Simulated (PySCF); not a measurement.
**Excited-state calculation of C₄H₈Si**

The run: excited-state calculation of C₄H₈Si, SMILES [SiH3]CC1C=C1. Method and program: TDDFT B3LYP/def2-SVPD, vertical, gas phase, core orbitals frozen in the response (PySCF 2.14.0).

The geometry comes from this level: GFN2-xTB. It belongs to a series of runs on one base structure; here: CH2 inserted into a Si-C bond.

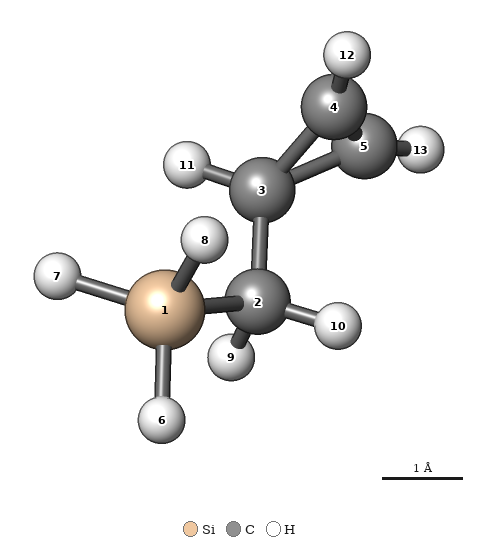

**Figure 1.** The input geometry (ball-and-stick view, seen at a tilt; atoms are numbered from 1 in the order of the input). Bond lengths as drawn: C–C 1.30 to 1.52 Å, C–H 1.06 to 1.09 Å, C–Si 1.90 Å and H–Si 1.46 to 1.47 Å.

**The input**
```
{"job": {"kind": "uv", "xc": "B3LYP", "basis": "def2-SVPD", "nstates": 8, "ntriplets": 3}, "charge": 0, "multiplicity": 1}
Si     1.940189    -0.086905     0.301819
C      0.377265    -0.093060    -0.782379
C     -0.868807    -0.450005     0.003112
C     -1.596443     0.589271     0.799837
C     -2.184949     0.205854    -0.294775
H      3.107344     0.221815    -0.528122
H      2.111758    -1.403630     0.918934
H      1.804580     0.928303     1.349011
H      0.498177    -0.804241    -1.603586
H      0.239980     0.890405    -1.237274
H     -0.865522    -1.476246     0.368129
H     -1.573354     1.202607     1.666895
H     -2.994606     0.276318    -0.979328
```

The first line tells a small driver script what to run in PySCF; the rest is the geometry in Å.

Hardware: 1 CPU thread, shared host.

Command:
```bash
OMP_NUM_THREADS=1 python <driver script> task.json out
```

**What the program printed**
```
coarse grid: 10928 points
cycle   1  E = -446.3423031098  dE =  4.597e-01  |g| = 3.820e-01  |ddm| = 5.219e+00
cycle   2  E = -446.3214400888  dE =  2.086e-02  |g| = 4.695e-01  |ddm| = 1.356e+00
cycle   3  E = -446.3829226324  dE = -6.148e-02  |g| = 5.182e-02  |ddm| = 7.126e-01
cycle   4  E = -446.3834952794  dE = -5.726e-04  |g| = 2.454e-02  |ddm| = 1.427e-01
cycle   5  E = -446.3836453048  dE = -1.500e-04  |g| = 4.113e-03  |ddm| = 5.155e-02
cycle   6  E = -446.3836500908  dE = -4.786e-06  |g| = 7.991e-04  |ddm| = 1.167e-02
final grid: 99736 points
cycle   7  E = -446.4532538718  dE = -2.688e-05  |g| = 4.018e-03  |ddm| = 9.815e-02
cycle   8  E = -446.4532510392  dE =  2.833e-06  |g| = 5.191e-03  |ddm| = 1.463e-02
cycle   9  E = -446.4532584411  dE = -7.402e-06  |g| = 5.729e-04  |ddm| = 7.497e-03
cycle  10  E = -446.4532585196  dE = -7.841e-08  |g| = 1.880e-04  |ddm| = 1.108e-03
cycle  11  E = -446.4532585264  dE = -6.876e-09  |g| = 9.707e-05  |ddm| = 3.558e-04
cycle  12  E = -446.4532585288  dE = -2.402e-09  |g| = 1.541e-05  |ddm| = 1.529e-04
cycle  13  E = -446.4532585289  dE = -6.628e-11  |g| = 2.983e-06  |ddm| = 3.650e-05
```

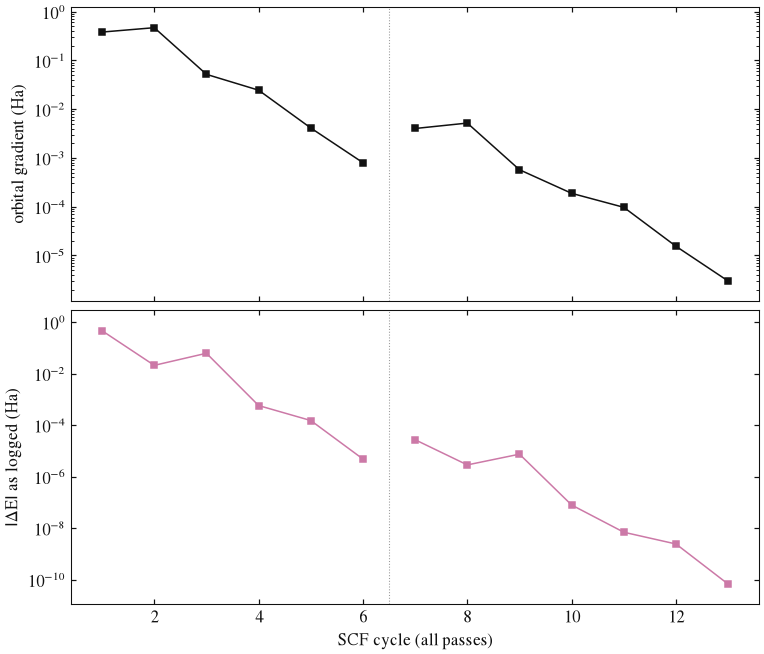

**Figure 2.** Convergence of the self-consistent field: orbital gradient and size of the energy change against the SCF cycle. The dotted line marks the change from a coarse to the final integration grid. The first 6 cycles use a coarse grid, the final grid takes over at cycle 7, and the field converges after 13 cycles in all.

```
converged SCF energy = -446.4532585289

Static polarisability (au): isotropic 72.675, principal 61.311 69.628 87.088

Singlet excitations
state   eV       nm        f      main configurations
  1   5.7588    215.3   0.00513   H-1->L 0.77, H->L 0.21
  2   6.2225    199.3   0.04808   H->L 0.74, H-1->L 0.20
  3   6.7383    184.0   0.01850   H->L+1 0.96
  4   7.0931    174.8   0.01509   H-1->L+1 0.96
  5   7.1630    173.1   0.03550   H->L+2 0.66, H-2->L 0.12, H->L+3 0.10
  6   7.2225    171.7   0.00581   H-2->L 0.55, H->L+2 0.16, H-4->L 0.15
  7   7.2987    169.9   0.01724   H->L+3 0.80, H->L+2 0.08
  8   7.4735    165.9   0.01132   H->L+4 0.82

Triplet excitations (Tamm-Dancoff, eV): 4.0962 5.4157 6.5796
```

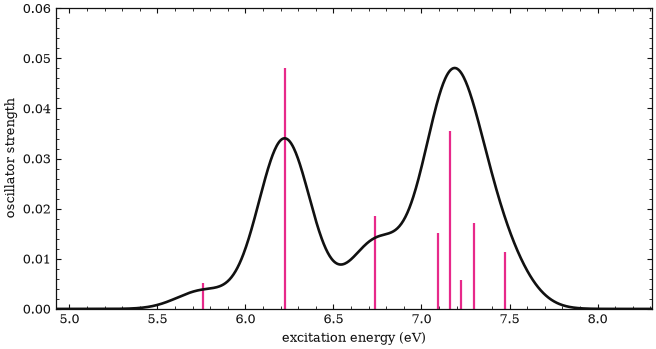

**Figure 3.** Computed excitations as sticks (degenerate states added up, dark ones marked on the axis), with a Gaussian envelope of 0.35 eV full width at half maximum, scaled to the tallest. Of the 8 states the lowest lies at 5.76 eV (f = 0.005); the strongest line is at 6.22 eV, or 199 nm (f = 0.048).

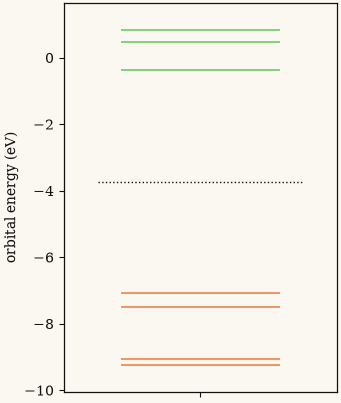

**Figure 4.** Orbital energies near the frontier; the dotted line parts filled from empty levels, and levels within 0.02 eV of each other stand side by side. Highest filled −7.07 eV, lowest empty −0.38 eV, 6.69 eV apart.

**Summary**

| quantity | value |
| --- | --- |
| outcome | converged |
| total energy | −446.453259 hartree |
| HOMO | −7.07 eV |
| LUMO | −0.38 eV |
| dipole moment | 0.96 D |
| mean polarisability | 72.68 a.u. |
| lowest singlet excitation | 5.76 eV |
| wall time | 19 s |
| peak memory | 0.69 GiB |

Hardware used: one thread of Arm Neoverse V2. The machine was shared with other jobs.
